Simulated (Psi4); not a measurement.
# SiHCl (SMILES [SiH]Cl): B2PLYP/cc-pVTZ (density fitting for correlation)

What is the energy change on altering one bond length of SiHCl at B2PLYP/cc-pVTZ (density fitting for correlation)? 

The results are computed with Psi4 1.11.

5 further runs of the same task are left out: 3 that didn't finish, 2 set aside as unsound or not needed.

## Step 1: The system as given

SiHCl has 3 atoms, charge 0, and is taken as a singlet. SMILES: `[SiH]Cl`. The shape is that of a PBE0-D4/def2-TZVP optimisation.

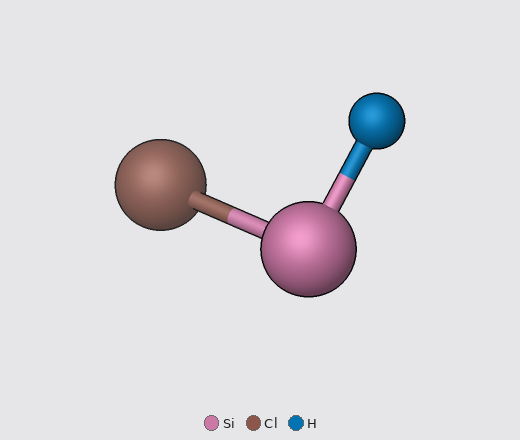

Viewed from a chosen angle; silicon pink, chlorine brown, hydrogen blue.

## Step 2: The energy at B2PLYP/cc-pVTZ (density fitting for correlation)

The input, clhsi.xyz:

```xyz
3
ClHSi
Si    -0.548300     0.570970    -0.233910
Cl     1.275420     0.352820     0.736230
H     -0.727130    -0.923790    -0.502320
```

The input, run.py:

```python
import numpy as np
from ase.calculators.psi4 import Psi4
from ase.io import read

mol = read('clhsi.xyz')
calc = Psi4(atoms=mol, method='b2plyp', basis='cc-pVTZ', memory='2200MB', num_threads=1, charge=0, multiplicity=1, label='clhsi', reference='rks')
calc.psi4.set_options({'puream': True, 'e_convergence': 1e-09, 'd_convergence': 1e-08, 'scf_type': 'pk', 'dft_radial_points': 99, 'dft_spherical_points': 590, 'num_frozen_docc': 10})
mol.calc = calc

print(f'energy: {mol.get_potential_energy():.6f} eV')
```

Run with:

```sh
$ python run.py
```

clhsi.dat:

```text
[...]
  Running in c1 symmetry.
[...]
  Nuclear repulsion =   68.835515998020284
[...]
  Multiplicity = 1
[...]
  Nalpha       = 16
  Nbeta        = 16
[...]
    Number of basis functions: 82
[...]
   @RKS iter   1:  -749.94987596744716   -3.73935e-01   2.75378e-03 ADIIS/DIIS
[...]
   @RKS iter  10:  -749.96728023164053   -1.29603e-11   8.48165e-09 DIIS
[...]
    Orbital Energies [Eh]
    ---------------------
    Doubly Occupied:
       1A   -102.928162     2A    -67.301859     3A     -9.918273
       4A     -7.556052     5A     -7.554376     6A     -7.552689
       7A     -5.683551     8A     -3.938126     9A     -3.935208
      10A     -3.931579    11A     -0.943153    12A     -0.579400
      13A     -0.440224    14A     -0.404871    15A     -0.396721
      16A     -0.291265
[...]
  @RKS Final Energy:  -749.96728023164053
   => Energetics <=
    Nuclear Repulsion Energy =             68.8355159980202842
    One-Electron Energy =               -1174.0519692450573075
    Two-Electron Energy =                 378.8465367859787989
    DFT Exchange-Correlation Energy =     -23.5973637705824402
    Empirical Dispersion Energy =           0.0000000000000000
    VV10 Nonlocal Energy =                  0.0000000000000000
    Total Energy =                       -749.9672802316406433
[...]
 Multipole Moments:
 ------------------------------------------------------------------------------------
     Multipole            Electronic (a.u.)      Nuclear  (a.u.)        Total (a.u.)
 ------------------------------------------------------------------------------------
 L = 1.  Multiply by 2.5417464519 to convert [e a0] to [Debye]
 Dipole X            :          1.4871417           -1.8807319           -0.3935902
 Dipole Y            :          1.1491180           -1.1953285           -0.0462105
 Dipole Z            :          0.9427579           -1.1627930           -0.2200351
 Magnitude           :                                                    0.4532815
[...]
```

On the terminal:

```text
energy: -20410.265109 eV
```

Wall time 31 s (1 thread of Intel Xeon at 2.50GHz (Skylake/Cascade Lake), shared host); peak memory 0.91 GiB.

## Step 3: The distorted shape at the same level

The input, input.json:

```json
{
  "schema_name": "qcschema_input",
  "schema_version": 1,
  "molecule": {
    "schema_name": "qcschema_molecule",
    "schema_version": 2,
    "symbols": ["Si", "Cl", "H"],
    "geometry": [-2.06995875, 1.2026406, -0.99197393, 2.41019449, 0.66673317, 1.39127306, -2.40789848, -1.62204642, -1.49919532],
    "molecular_charge": 0,
    "molecular_multiplicity": 1,
    "fix_symmetry": "c1"
  },
  "driver": "energy",
  "model": {
    "method": "b2plyp",
    "basis": "cc-pVTZ"
  },
  "keywords": {
    "puream": true,
    "e_convergence": 1e-09,
    "d_convergence": 1e-08,
    "scf_type": "pk",
    "dft_radial_points": 99,
    "dft_spherical_points": 590,
    "num_frozen_docc": 10
  }
}
```

Run with:

```sh
$ psi4 --qcschema input.json -n 1 --memory 2200MB
```

stdout:

```text
[...]
  Running in c1 symmetry.
[...]
  Nuclear repulsion =   54.287710223462739
[...]
  Multiplicity = 1
[...]
  Nalpha       = 16
  Nbeta        = 16
[...]
    Number of basis functions: 82
[...]
   @RKS iter   1:  -749.86573119239415   -6.36112e-01   3.80336e-03 ADIIS/DIIS
[...]
   @RKS iter  11:  -749.91939766204746   -7.73070e-12   7.30029e-09 DIIS
[...]
    Orbital Energies [Eh]
    ---------------------
    Doubly Occupied:
       1A   -102.878066     2A    -67.363072     3A     -9.864445
       4A     -7.502955     5A     -7.499961     6A     -7.499185
       7A     -5.739995     8A     -3.994117     9A     -3.991337
      10A     -3.987287    11A     -0.854150    12A     -0.595045
      13A     -0.387820    14A     -0.341291    15A     -0.334608
      16A     -0.321166
[...]
  @RKS Final Energy:  -749.91939766204746
   => Energetics <=
    Nuclear Repulsion Energy =             54.2877102234627387
    One-Electron Energy =               -1145.2939804179338807
    Two-Electron Energy =                 364.6370029155318662
    DFT Exchange-Correlation Energy =     -23.5501303831080868
    Empirical Dispersion Energy =           0.0000000000000000
    VV10 Nonlocal Energy =                  0.0000000000000000
    Total Energy =                       -749.9193976620474587
[...]
 Multipole Moments:
 ------------------------------------------------------------------------------------
     Multipole            Electronic (a.u.)      Nuclear  (a.u.)        Total (a.u.)
 ------------------------------------------------------------------------------------
 L = 1.  Multiply by 2.5417464519 to convert [e a0] to [Debye]
 Dipole X            :          0.8040324           -2.7899898           -1.9859574
 Dipole Y            :          1.2168333           -1.1395461            0.0772872
 Dipole Z            :          0.0000000           -0.0000000            0.0000000
 Magnitude           :                                                    1.9874607
[...]
```

The result, in JSON:

```text
{
 "driver": "energy",
 "model": {
  "method": "b2plyp",
  "basis": "cc-pVTZ"
 },
 "success": true,
 "return_result": -750.0159945374554,
 "properties": {
  "calcinfo_nbasis": 82,
  "calcinfo_nmo": 82,
  "calcinfo_nalpha": 16,
  "calcinfo_nbeta": 16,
  "calcinfo_natom": 3,
  "nuclear_repulsion_energy": 54.28771022346274,
  "return_energy": -750.0159945374554,
  "scf_one_electron_energy": -1145.2939804179339,
  "scf_two_electron_energy": 364.63700291553187,
  "scf_xc_energy": -23.550130383108087,
  "scf_dipole_moment": [-1.9859573519619649, 0.07728716643737155, 2.786192492238605e-15],
  "scf_total_energy": -749.9193976620475,
  "scf_iterations": 11
 }
}
```

Run time: 30 s. Hardware: 1 thread of Intel Xeon at 2.50GHz (Skylake/Cascade Lake), shared host; peak memory 0.85 GiB.

## Step 4: What came out

Level: B2PLYP/cc-pVTZ (density fitting for correlation), 10 core orbitals frozen.

| quantity | value |
| --- | --- |
| first shape: total energy | -750.06341 Eh |
| first shape: HOMO energy (SCF part's orbitals) | -7.93 eV |
| first shape: LUMO energy (SCF part's orbitals) | -1.73 eV |
| first shape: HOMO–LUMO gap (SCF part's orbitals) | 6.19 eV |
| distorted shape: total energy | -750.01599 Eh |
| distorted shape: HOMO energy (SCF part's orbitals) | -8.74 eV |
| distorted shape: LUMO energy (SCF part's orbitals) | -2.86 eV |
| distorted shape: HOMO–LUMO gap (SCF part's orbitals) | 5.88 eV |
| energy change with the Si1–Cl2 bond stretched from 2.077 to 2.700 Å | 1.290 eV |

With the Si1–Cl2 bond stretched from 2.077 to 2.700 Å the energy rises by 1.29 eV (30 kcal/mol). The first shape isn't relaxed at this level, so the change isn't measured from a minimum.
